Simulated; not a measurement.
# Layer-resolved density of states of two layers of 1T-CrO₂

The density of states of two layers of 1T-CrO₂, projected onto the atoms of each layer (r²SCAN-D4, 24 × 24 k-points in the plane). Symbols along the top name the layers, the dashed line is the Fermi level. The brightest or darkest 1 % of values share one colour.

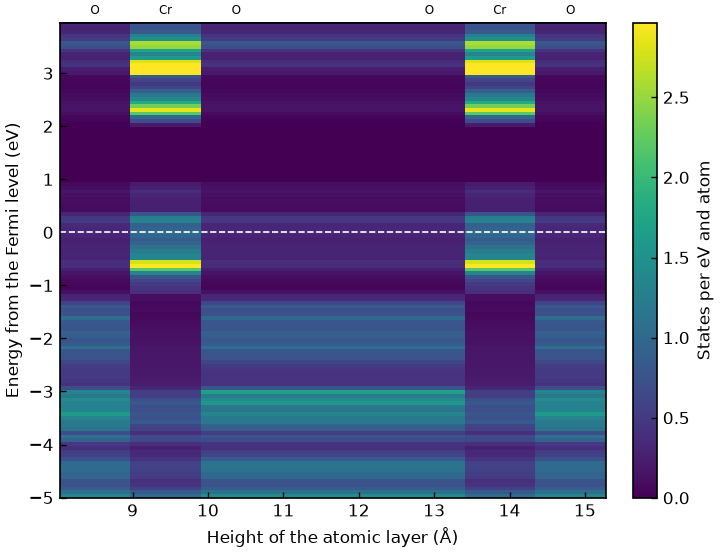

Within 1 eV of the Fermi level the Cr layers at 9.4 and 13.9 Å have the most states, 0.95 per eV and atom, and the O layers at 8.5, 10.4, 12.9 and 14.8 Å the fewest, 0.22. Whether such a sheet can be made isn't tested here.

Unless a measurement is named, the values are calculated.

The run (SCF and DOS, r2SCAN-D4, spin-polarised, CrO2, 6 atoms, k-mesh 24×24×1, cutoff 500 eV) took 1.7 min on 4 threads of Arm Neoverse V2, shared host.
